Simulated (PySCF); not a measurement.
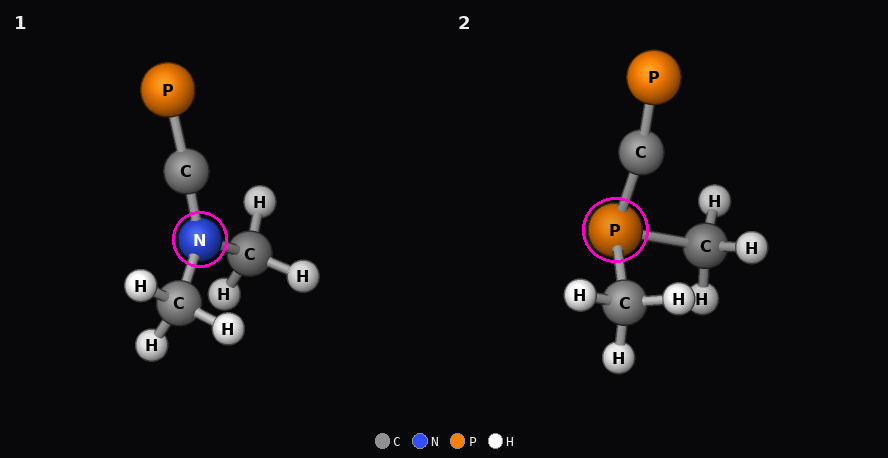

2 molecules with one skeleton, seen from the same side and at one scale; the atom that differs is circled. Each species is neutral and a spin singlet. Computed geometries: GFN2-xTB optimisations, one conformation each. Properties computed with PySCF 2.14.0.

One atom differs, called X below: N in panel 1, P in panel 2. Their formulas are C3H6NP (`CN(C)C#P`), C3H6P2 (`CP(C)C#P`).

> In which is the mean angle C–X–C larger (GFN2-xTB)?

In panel 1 (X = N).

> In which is the HOMO energy (Kohn–Sham orbital) higher (PBE0/pcSseg-1)?

In panel 1 (X = N).

Give the values. With GFN2-xTB: mean angle C–X–C (°). With PBE0/pcSseg-1: dipole moment (D), HOMO energy (Kohn–Sham orbital) (eV), HOMO–LUMO gap (eV), Hirshfeld charge of X (e), mean GIAO shielding of the 3 C atoms bonded to X (ppm).

```tsv
quantity	1 (N)	2 (P)	2 − 1
mean angle C–X–C (°)	119.6	98.3	−21.3
dipole moment (D)	3.81	1.69	−2.12
HOMO energy (Kohn–Sham orbital) (eV)	−5.72	−6.69	−0.97
HOMO–LUMO gap (eV)	4.96	5.09	+0.13
Hirshfeld charge of X (e)	−0.03	0.18	+0.21
mean GIAO shielding of the 3 C atoms bonded to X (ppm)	103.3	105.6	+2.3
```

The geometry is semi-empirical. Around P such bond lengths and angles can be off by a tenth of an ångström or more and by several degrees, and values that hang on the shape move with them.

Timing: 3 timed runs behind this (inputs of 11 atoms) took 15 to 43 s of wall time each, on one thread of Arm Neoverse V1 (where recorded). Some hosts were shared with other jobs, which can slow a run.
